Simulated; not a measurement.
**Nudged elastic band, with input and output: HfH4ClO3F**

- system: HfH4ClO3F
- method: RKS PBE/def2-SVP

One setting was made poor on purpose. It belongs to a series of runs on one base structure; here: band between the two ends. Figures and captions count atoms from 1; the log counts them from 0 in places.

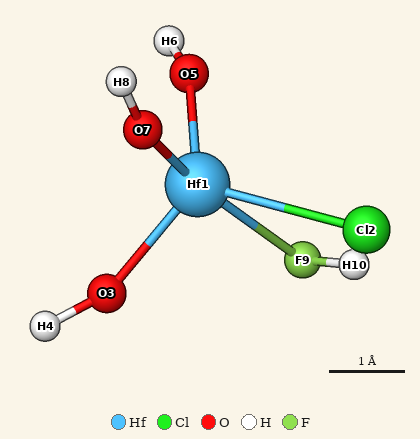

Fig. 1: The starting structure (ball-and-stick view, seen at a tilt; atoms are numbered from 1 in the order of the input). Sticks mark near contacts. Bond lengths as drawn: Cl–Hf 2.51 Å, F–H 0.99 Å, F–Hf 2.40 Å, Hf–O 1.93 to 1.94 Å and H–O 0.97 Å.

The input
```yaml
crystal:
  periodic: [false, false, false]
  atoms:
    - { symbol: Hf, position_ang: [0.02187, -0.011583, 0.206429] }
    - { symbol: Cl, position_ang: [0.079919, -0.043821, 2.716232] }
    - { symbol: O, position_ang: [1.708681, -0.240491, -0.72747] }
    - { symbol: H, position_ang: [2.225288, -0.832849, -1.292469] }
    - { symbol: O, position_ang: [-1.18516, 1.230478, -0.659165] }
    - { symbol: H, position_ang: [-1.424155, 1.921146, -1.291262] }
    - { symbol: O, position_ang: [-0.849993, -1.711895, -0.038164] }
    - { symbol: H, position_ang: [-1.542289, -2.363886, -0.205273] }
    - { symbol: F, position_ang: [1.057712, 1.956698, 1.110379] }
    - { symbol: H, position_ang: [0.884626, 1.567203, 1.998661] }
basis:
  gaussian: { orbitals: def2-SVP }
hamiltonian:
  xc: pbe
neb:
  order_check: false
  images: 5
  f_tol: 0.03
  max_iterations: 60
  spring: 50.0
  final_atoms:
    - { symbol: Hf, position_ang: [-0.13552918, 0.39686976, -0.2130594] }
    - { symbol: Cl, position_ang: [1.43749756, -0.47646235, 3.15755159] }
    - { symbol: O, position_ang: [1.60865644, -0.12398246, -0.84857207] }
    - { symbol: H, position_ang: [2.45543848, -0.51477661, -1.09467111] }
    - { symbol: O, position_ang: [-1.03159458, 1.44575988, -1.56685868] }
    - { symbol: H, position_ang: [-1.50968911, 1.73023293, -2.35511175] }
    - { symbol: O, position_ang: [-1.22515463, -1.13003725, 0.23829997] }
    - { symbol: H, position_ang: [-1.56249384, -1.99194616, 0.51133683] }
    - { symbol: F, position_ang: [0.06594538, 1.55102207, 1.37603841] }
    - { symbol: H, position_ang: [0.87342248, 0.58432019, 2.61294421] }
  initial_path:
    images:
      - { positions_ang: [[0.02187, -0.011583, 0.206429], [0.079919, -0.043821, 2.716232], [1.708681, -0.240491, -0.72747], [2.225288, -0.832849, -1.292469], [-1.18516, 1.230478, -0.659165], [-1.424155, 1.921146, -1.291262], [-0.849993, -1.711895, -0.038164], [-1.542289, -2.363886, -0.205273], [1.057712, 1.956698, 1.110379], [0.884626, 1.567203, 1.998661]] }
      - { positions_ang: [[0.01420875, -0.0078682, 0.13793913], [0.0555912, -0.02491695, 2.76779371], [1.78876361, -0.16422521, -0.71623592], [2.23721927, -0.87710689, -1.13061746], [-1.11380266, 1.38346866, -0.67060304], [-1.59291956, 1.7679884, -1.16488592], [-0.89498928, -1.70415827, -0.25135937], [-1.50796774, -2.29222827, -0.10415763], [1.10647611, 1.90487611, 0.97629332], [0.8839193, 1.48517063, 1.97373117]] }
      - { positions_ang: [[0.00654751, -0.0041534, 0.06944925], [0.03126341, -0.0060129, 2.81935543], [1.86884622, -0.08795942, -0.70500184], [2.24915054, -0.92136478, -0.96876591], [-1.04244532, 1.53645933, -0.68204108], [-1.76168412, 1.6148308, -1.03850983], [-0.93998556, -1.69642155, -0.46455475], [-1.47364648, -2.22057055, -0.00304226], [1.15524021, 1.85305421, 0.84220765], [0.8832126, 1.40313825, 1.94880134]] }
      - { positions_ang: [[-0.00111374, -0.0004386, 0.00095938], [0.00693561, 0.01289115, 2.87091714], [1.94892883, -0.01169363, -0.69376776], [2.26108181, -0.96562267, -0.80691437], [-0.97108797, 1.68944999, -0.69347911], [-1.93044868, 1.46167319, -0.91213375], [-0.98498184, -1.68868482, -0.67775012], [-1.43932522, -2.14891282, 0.09807311], [1.20400432, 1.80123232, 0.70812197], [0.8825059, 1.32110588, 1.92387151]] }
      - { positions_ang: [[-0.04591889, 0.13199752, -0.07038021], [0.48378959, -0.15022668, 2.96646195], [1.8355047, -0.04912324, -0.7453692], [2.32586736, -0.81534065, -0.90283328], [-0.99125684, 1.60821996, -0.98460564], [-1.79019549, 1.55119311, -1.39312641], [-1.06503944, -1.50246896, -0.37240009], [-1.48038143, -2.0965906, 0.23582768], [0.82465134, 1.7178289, 0.93076078], [0.87947809, 1.07551065, 2.15356241]] }
      - { positions_ang: [[-0.09072404, 0.26443364, -0.14171981], [0.96064358, -0.31334452, 3.06200677], [1.72208057, -0.08655285, -0.79697063], [2.39065292, -0.66505863, -0.9987522], [-1.01142571, 1.52698992, -1.27573216], [-1.6499423, 1.64071302, -1.87411908], [-1.14509703, -1.3162531, -0.06705006], [-1.52143763, -2.04426838, 0.37358226], [0.44529836, 1.63442549, 1.1533996], [0.87645029, 0.82991542, 2.38325331]] }
      - { positions_ang: [[-0.13552918, 0.39686976, -0.2130594], [1.43749756, -0.47646235, 3.15755159], [1.60865644, -0.12398246, -0.84857207], [2.45543848, -0.51477661, -1.09467111], [-1.03159458, 1.44575988, -1.56685868], [-1.50968911, 1.73023293, -2.35511175], [-1.22515463, -1.13003725, 0.23829997], [-1.56249384, -1.99194616, 0.51133683], [0.06594538, 1.55102207, 1.37603841], [0.87342248, 0.58432019, 2.61294421]] }
```

Launch command:
```bash
dft run input.yaml --threads 4 --pin off --max-ram 5120MiB --backend cpu --events-out ev --progress --plain --runs-dir out
```

Log
```
Engine: dft, aarch64-unknown-linux-gnu
Functional definition: PBE
  parameter kappa = 0.804
  parameter beta = 0.06672455060314922
  exchange = pbe_x(kappa = kappa, mu = beta*pi^2/3)
  correlation = pbe_c(beta = beta)
1318 factors; their error is unknown
mean field evaluation 1: about -22717.3497 eV, gradient 1.0e2 eV
mean field evaluation 2: about -22470.9079 eV, gradient 3.2e2 eV
mean field evaluation 4: about -22735.3769 eV, gradient 2.1e1 eV
mean field evaluation 8: about -22736.1746 eV, gradient 2.4e-1 eV
mean field evaluation 16: about -22736.0922 eV, gradient 1.7e-3 eV
mean field -22736.09217194 eV, -835.5359762421 hartree, gradient 5.0e-5 eV, S^2 0.000000; 0 other end points of the search recorded, 0 dependent functions left out
the calculation of the forces begins
reference -22736.09225538 eV, -835.5359793084 hartree; 33, 33 occupied and 93, 93 virtual orbitals, 1318 factors
1318 factors; their error is unknown
mean field evaluation 32: about -22736.0821 eV, gradient 9.2e-2 eV
mean field -22736.08209981 eV, -835.5356060982 hartree, gradient 4.4e-5 eV, S^2 0.000000; 0 other end points of the search recorded, 0 dependent functions left out
[... from here on the field's lines of each further geometry are left out, up to the last ...]
NEB iter   1: max|band force component| = 1.364e1 eV/Å  barrier→ = 2.5407 eV  barrier← = 2.5306 eV  Δτ_max = 0.2000 Å  (214 SCF iters)
NEB iter   2: max|band force component| = 9.895e0 eV/Å  barrier→ = 2.2495 eV  barrier← = 2.2394 eV  Δτ_max = 0.1987 Å  (179 SCF iters)
NEB iter   3: max|band force component| = 1.007e1 eV/Å  barrier→ = 2.0462 eV  barrier← = 2.0361 eV  Δτ_max = 0.1518 Å  (177 SCF iters)
NEB iter   4: max|band force component| = 1.092e1 eV/Å  barrier→ = 1.9358 eV  barrier← = 1.9258 eV  Δτ_max = 0.1982 Å  (166 SCF iters)
NEB iter   5: max|band force component| = 1.107e1 eV/Å  barrier→ = 1.4421 eV  barrier← = 1.4321 eV  Δτ_max = 0.1675 Å  (167 SCF iters)
NEB iter   6: max|band force component| = 1.170e1 eV/Å  barrier→ = 1.7709 eV  barrier← = 1.7608 eV  Δτ_max = 0.1934 Å  (168 SCF iters)
NEB iter   7: max|band force component| = 1.326e1 eV/Å  barrier→ = 1.7202 eV  barrier← = 1.7101 eV  Δτ_max = 0.1925 Å  (161 SCF iters)
NEB iter   8: max|band force component| = 1.489e1 eV/Å  barrier→ = 1.6629 eV  barrier← = 1.6528 eV  Δτ_max = 0.1984 Å  (162 SCF iters)
NEB iter   9: max|band force component| = 1.279e1 eV/Å  barrier→ = 1.5565 eV  barrier← = 1.5465 eV  Δτ_max = 0.1963 Å  (169 SCF iters)
NEB iter  10: max|band force component| = 1.566e1 eV/Å  barrier→ = 1.5735 eV  barrier← = 1.5635 eV  Δτ_max = 0.1411 Å  (167 SCF iters)
NEB iter  11: max|band force component| = 1.828e1 eV/Å  barrier→ = 1.7749 eV  barrier← = 1.7649 eV  Δτ_max = 0.1973 Å  (171 SCF iters)
NEB iter  12: max|band force component| = 1.537e1 eV/Å  barrier→ = 2.4325 eV  barrier← = 2.4224 eV  Δτ_max = 0.2000 Å  (172 SCF iters)
NEB iter  13: max|band force component| = 1.362e1 eV/Å  barrier→ = 2.4912 eV  barrier← = 2.4811 eV  Δτ_max = 0.1962 Å  (164 SCF iters)
NEB iter  14: max|band force component| = 4.673e0 eV/Å  barrier→ = 1.4340 eV  barrier← = 1.4239 eV  Δτ_max = 0.1972 Å  (181 SCF iters)
NEB iter  15: max|band force component| = 5.057e0 eV/Å  barrier→ = 1.0411 eV  barrier← = 1.0310 eV  Δτ_max = 0.2000 Å  (180 SCF iters)
NEB iter  16: max|band force component| = 1.957e0 eV/Å  barrier→ = 0.3384 eV  barrier← = 0.3283 eV  Δτ_max = 0.1960 Å  (168 SCF iters)
NEB iter  17: max|band force component| = 9.785e-1 eV/Å  barrier→ = 0.2378 eV  barrier← = 0.2278 eV  Δτ_max = 0.2000 Å  (181 SCF iters)
NEB iter  18: max|band force component| = 6.142e-1 eV/Å  barrier→ = 0.2189 eV  barrier← = 0.2089 eV  Δτ_max = 0.1986 Å  (166 SCF iters)
NEB iter  19: max|band force component| = 4.492e-1 eV/Å  barrier→ = 0.2149 eV  barrier← = 0.2048 eV  CI = image 4  Δτ_max = 0.2000 Å  (179 SCF iters)
NEB iter  20: max|band force component| = 9.453e-1 eV/Å  barrier→ = 0.2107 eV  barrier← = 0.2006 eV  CI = image 4  Δτ_max = 0.0993 Å  (167 SCF iters)
NEB iter  21: max|band force component| = 3.216e-1 eV/Å  barrier→ = 0.1963 eV  barrier← = 0.1862 eV  CI = image 4  Δτ_max = 0.2000 Å  (162 SCF iters)
NEB iter  22: max|band force component| = 8.533e0 eV/Å  barrier→ = 0.2022 eV  barrier← = 0.1921 eV  CI = image 2  Δτ_max = 0.0996 Å  (166 SCF iters)
NEB iter  23: max|band force component| = 1.780e0 eV/Å  barrier→ = 0.2982 eV  barrier← = 0.2882 eV  CI = image 4  Δτ_max = 0.1943 Å  (155 SCF iters)
NEB iter  24: max|band force component| = 2.377e-1 eV/Å  barrier→ = 0.1753 eV  barrier← = 0.1653 eV  CI = image 4  Δτ_max = 0.1289 Å  (171 SCF iters)
NEB iter  25: max|band force component| = 2.350e-1 eV/Å  barrier→ = 0.1653 eV  barrier← = 0.1552 eV  CI = image 4  Δτ_max = 0.1954 Å  (154 SCF iters)
NEB iter  26: max|band force component| = 1.283e1 eV/Å  barrier→ = 0.1600 eV  barrier← = 0.1499 eV  CI = image 2  Δτ_max = 0.1000 Å  (165 SCF iters)
NEB iter  27: max|band force component| = 2.367e0 eV/Å  barrier→ = 0.2721 eV  barrier← = 0.2620 eV  CI = image 4  Δτ_max = 0.2000 Å  (164 SCF iters)
NEB iter  28: max|band force component| = 9.198e0 eV/Å  barrier→ = 0.1632 eV  barrier← = 0.1531 eV  CI = image 2  Δτ_max = 0.1544 Å  (165 SCF iters)
NEB iter  29: max|band force component| = 2.606e0 eV/Å  barrier→ = 0.2874 eV  barrier← = 0.2773 eV  CI = image 4  Δτ_max = 0.2000 Å  (168 SCF iters)
NEB iter  30: max|band force component| = 5.707e0 eV/Å  barrier→ = 0.1677 eV  barrier← = 0.1576 eV  CI = image 2  Δτ_max = 0.2000 Å  (166 SCF iters)
NEB iter  31: max|band force component| = 5.443e-1 eV/Å  barrier→ = 0.1672 eV  barrier← = 0.1571 eV  CI = image 2  Δτ_max = 0.2000 Å  (167 SCF iters)
NEB iter  32: max|band force component| = 8.968e-1 eV/Å  barrier→ = 0.1665 eV  barrier← = 0.1564 eV  CI = image 2  Δτ_max = 0.0990 Å  (164 SCF iters)
NEB iter  33: max|band force component| = 2.039e-1 eV/Å  barrier→ = 0.1666 eV  barrier← = 0.1566 eV  CI = image 2  Δτ_max = 0.1888 Å  (159 SCF iters)
NEB iter  34: max|band force component| = 4.516e-1 eV/Å  barrier→ = 0.1662 eV  barrier← = 0.1561 eV  CI = image 2  Δτ_max = 0.1006 Å  (157 SCF iters)
NEB iter  35: max|band force component| = 9.984e-2 eV/Å  barrier→ = 0.1653 eV  barrier← = 0.1552 eV  CI = image 2  Δτ_max = 0.2000 Å  (155 SCF iters)
NEB iter  36: max|band force component| = 2.750e-1 eV/Å  barrier→ = 0.1651 eV  barrier← = 0.1551 eV  CI = image 2  Δτ_max = 0.0975 Å  (157 SCF iters)
NEB iter  37: max|band force component| = 1.588e-1 eV/Å  barrier→ = 0.1649 eV  barrier← = 0.1549 eV  CI = image 2  Δτ_max = 0.1000 Å  (157 SCF iters)
NEB iter  38: max|band force component| = 3.151e-1 eV/Å  barrier→ = 0.1648 eV  barrier← = 0.1548 eV  CI = image 2  Δτ_max = 0.0499 Å  (160 SCF iters)
NEB iter  39: max|band force component| = 1.199e-1 eV/Å  barrier→ = 0.1648 eV  barrier← = 0.1547 eV  CI = image 2  Δτ_max = 0.1003 Å  (153 SCF iters)
NEB iter  40: max|band force component| = 3.159e-1 eV/Å  barrier→ = 0.1647 eV  barrier← = 0.1547 eV  CI = image 2  Δτ_max = 0.0498 Å  (161 SCF iters)
NEB iter  41: max|band force component| = 6.077e-2 eV/Å  barrier→ = 0.1647 eV  barrier← = 0.1546 eV  CI = image 2  Δτ_max = 0.0401 Å  (153 SCF iters)
NEB iter  42: max|band force component| = 9.029e-2 eV/Å  barrier→ = 0.1647 eV  barrier← = 0.1546 eV  CI = image 2  Δτ_max = 0.0203 Å  (155 SCF iters)
the calculation of the forces begins
reference -22736.07470642 eV, -835.5353343961 hartree; 33, 33 occupied and 93, 93 virtual orbitals, 1318 factors
1318 factors; their error is unknown
mean field evaluation 1824: about -22735.9276 eV, gradient 6.7e-5 eV
mean field -22735.92755112 eV, -835.5299265383 hartree, gradient 9.9e-6 eV, S^2 0.000000; 1 other end points of the search recorded, 0 dependent functions left out
the calculation of the forces begins
reference -22735.92763352 eV, -835.5299295665 hartree; 33, 33 occupied and 93, 93 virtual orbitals, 1318 factors
NEB iter  43: max|band force component| = 2.248e-2 eV/Å  barrier→ = 0.1646 eV  barrier← = 0.1545 eV  CI = image 2  Δτ_max = 0.0000 Å  (307 SCF iters)
```

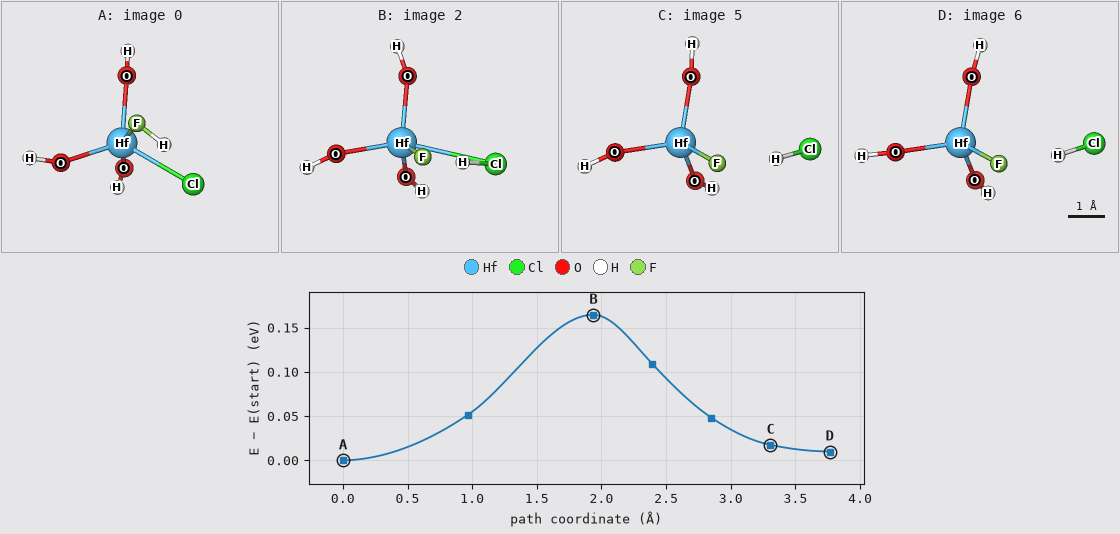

Fig. 2: Images of the last band (counted from 0; ball-and-stick, seen at a tilt) above the energy along the path; the line is a cubic interpolation that uses the forces. The highest image is number 2, 0.165 eV above the start and 0.155 eV above the end (the climbing image); the end lies 0.010 eV above the start. The path is 3.76 Å long. The band converged in 43 iterations.

```
Total energy: -22735.92763352 eV, -835.5299295665 hartree
Atom 0 at     0.095901     0.244286     0.083460 Å, force     0.000175     0.000511    -0.002139 eV/Å
Atom 1 at     0.696688    -0.399808     2.711263 Å, force     0.001412    -0.000725     0.000132 eV/Å
Atom 2 at     1.740328    -0.320916    -0.750588 Å, force    -0.000759    -0.000644    -0.000649 eV/Å
Atom 3 at     2.277123    -0.621476    -1.495774 Å, force     0.000238     0.000210     0.000789 eV/Å
Atom 4 at    -0.792610     1.415049    -1.181701 Å, force    -0.002568    -0.004032     0.000516 eV/Å
Atom 5 at    -1.537060     1.517154    -1.791355 Å, force     0.002632     0.002534     0.000097 eV/Å
Atom 6 at    -1.155780    -1.229744     0.115170 Å, force     0.001218     0.000403     0.001962 eV/Å
Atom 7 at    -1.538669    -2.050047     0.452102 Å, force    -0.000985     0.000396    -0.001324 eV/Å
Atom 8 at     0.498998     1.872146     1.396914 Å, force    -0.001175    -0.000006     0.000976 eV/Å
Atom 9 at     0.691580     1.044355     2.278408 Å, force    -0.000187     0.001353    -0.000360 eV/Å
Dipole moment:    -0.222183    -0.270418    -0.450470 e Å
this run last wrote the band of iteration 43 to [file]
```

The last band as extended XYZ (Å, eV, eV/Å)
```
10
Properties=species:S:1:pos:R:3:forces:R:3 image=0 energy=-22736.09217
Hf    0.0219   -0.0116    0.2064    0.0034   0.0019  -0.0264
Cl    0.0799   -0.0438    2.7162   -0.0073  -0.0134   0.0169
O     1.7087   -0.2405   -0.7275   -0.0004  -0.0052   0.0021
H     2.2253   -0.8328   -1.2925   -0.0075   0.0025   0.0044
O    -1.1852    1.2305   -0.6592    0.0006   0.0010   0.0059
H    -1.4242    1.9211   -1.2913    0.0033  -0.0024   0.0033
O    -0.8500   -1.7119   -0.0382   -0.0060  -0.0080  -0.0011
H    -1.5423   -2.3639   -0.2053    0.0082   0.0054   0.0005
F     1.0577    1.9567    1.1104   -0.0018   0.0019   0.0006
H     0.8846    1.5672    1.9987    0.0075   0.0163  -0.0062
10
Properties=species:S:1:pos:R:3:forces:R:3 image=1 energy=-22736.04047
Hf    0.0770    0.1052    0.1595   -0.0006  -0.0359   0.0017
Cl    0.2353   -0.2577    2.6954   -0.0442   0.0275  -0.0104
O     1.7408   -0.3294   -0.7193   -0.0030  -0.0009   0.0009
H     2.2695   -0.6519   -1.4612    0.0001  -0.0055   0.0064
O    -0.9152    1.4113   -0.8826   -0.0151   0.0182   0.0438
H    -1.5822    1.5712   -1.5646   -0.0068  -0.0038   0.0238
O    -1.0423   -1.4490   -0.0395    0.0170  -0.0233  -0.0154
H    -1.5430   -2.2392    0.1980   -0.0048  -0.0210  -0.0331
F     0.9077    1.9347    1.2954    0.0475  -0.0076  -0.0076
H     0.8290    1.3758    2.1369    0.0099   0.0522  -0.0100
10
Properties=species:S:1:pos:R:3:forces:R:3 image=2 energy=-22735.92755
Hf    0.0959    0.2443    0.0835    0.0002   0.0005  -0.0021
Cl    0.6967   -0.3998    2.7113    0.0014  -0.0007   0.0001
O     1.7403   -0.3209   -0.7506   -0.0008  -0.0006  -0.0006
H     2.2771   -0.6215   -1.4958    0.0002   0.0002   0.0008
O    -0.7926    1.4150   -1.1817   -0.0026  -0.0040   0.0005
H    -1.5371    1.5172   -1.7914    0.0026   0.0025   0.0001
O    -1.1558   -1.2297    0.1152    0.0012   0.0004   0.0020
H    -1.5387   -2.0500    0.4521   -0.0010   0.0004  -0.0013
F     0.4990    1.8721    1.3969   -0.0012   0.0000   0.0010
H     0.6916    1.0444    2.2784   -0.0002   0.0014  -0.0004
10
Properties=species:S:1:pos:R:3:forces:R:3 image=3 energy=-22735.98318
Hf    0.0674    0.3337    0.0064   -0.0088   0.0285  -0.0337
Cl    0.8108   -0.4793    2.8204    0.0555  -0.0255   0.0396
O     1.7460   -0.2760   -0.7342   -0.0085   0.0106  -0.0011
H     2.3512   -0.5548   -1.4334    0.0146   0.0088   0.0116
O    -0.7764    1.4400   -1.3410    0.0016   0.0016  -0.0542
H    -1.5470    1.4893   -1.9240   -0.0129  -0.0117  -0.0455
O    -1.1912   -1.1313    0.1677   -0.0153   0.0380   0.0344
H    -1.5275   -1.9993    0.4256   -0.0011   0.0248   0.0101
F     0.3530    1.8147    1.3686   -0.0398  -0.0151  -0.0145
H     0.6902    0.8339    2.4618    0.0146  -0.0600   0.0533
10
Properties=species:S:1:pos:R:3:forces:R:3 image=4 energy=-22736.04391
Hf    0.0120    0.3862   -0.0977   -0.0207   0.0156  -0.0312
Cl    1.0540   -0.5156    2.9530    0.0419  -0.0149   0.0244
O     1.6868   -0.2781   -0.7956   -0.0187   0.0121   0.0002
H     2.3739   -0.5699   -1.4066    0.0317  -0.0013   0.0085
O    -0.8343    1.4329   -1.4924   -0.0024  -0.0009  -0.0269
H    -1.6188    1.4893   -2.0558   -0.0086   0.0037  -0.0363
O    -1.2457   -1.0334    0.2862   -0.0205   0.0032   0.0167
H    -1.5375   -1.9149    0.5542    0.0075   0.0289   0.0119
F     0.2909    1.7500    1.3313   -0.0198  -0.0188   0.0002
H     0.7951    0.7245    2.5414    0.0097  -0.0278   0.0325
10
Properties=species:S:1:pos:R:3:forces:R:3 image=5 energy=-22736.07463
Hf   -0.0642    0.4132   -0.2047   -0.0030  -0.0037  -0.0026
Cl    1.2120   -0.5287    3.1344    0.0146  -0.0085   0.0171
O     1.6510   -0.2116   -0.8264   -0.0084  -0.0008  -0.0097
H     2.4568   -0.5258   -1.2526    0.0078   0.0010   0.0119
O    -0.9164    1.4496   -1.6035   -0.0274  -0.0015  -0.0002
H    -1.6403    1.5944   -2.2276    0.0156   0.0075  -0.0116
O    -1.2508   -1.0406    0.2661    0.0119  -0.0065  -0.0034
H    -1.4591   -1.9280    0.5879   -0.0082   0.0113   0.0028
F     0.1790    1.6337    1.3320   -0.0041   0.0019   0.0021
H     0.8084    0.6148    2.6123    0.0011  -0.0008  -0.0064
10
Properties=species:S:1:pos:R:3:forces:R:3 image=6 energy=-22736.08210
Hf   -0.1355    0.3969   -0.2131   -0.0065   0.0002  -0.0117
Cl    1.4375   -0.4765    3.1576   -0.0004   0.0029  -0.0059
O     1.6087   -0.1240   -0.8486    0.0050  -0.0018  -0.0002
H     2.4554   -0.5148   -1.0947   -0.0050   0.0016   0.0028
O    -1.0316    1.4458   -1.5669   -0.0048   0.0013  -0.0004
H    -1.5097    1.7302   -2.3551    0.0061  -0.0025   0.0050
O    -1.2252   -1.1300    0.2383    0.0005  -0.0051   0.0051
H    -1.5625   -1.9919    0.5113    0.0022   0.0058  -0.0032
F     0.0659    1.5510    1.3760    0.0056  -0.0036   0.0025
H     0.8734    0.5843    2.6129   -0.0027   0.0013   0.0061
```

Summary

```json
{"quantity": "outcome", "value": "converged"}
{"quantity": "highest image above the start", "value": "0.165 eV"}
{"quantity": "highest image above the end", "value": "0.154 eV"}
{"quantity": "hardware", "value": "4 threads of Arm Neoverse V1, 24 GiB of memory available, shared host"}
{"quantity": "wall time", "value": "6.3 min (CPU time 23 min)"}
{"quantity": "peak memory", "value": "0.19 GiB"}
```

Remarks

A deliberately poor setting: spring. Whether the highest image is a saddle point, and of what order, was not checked.
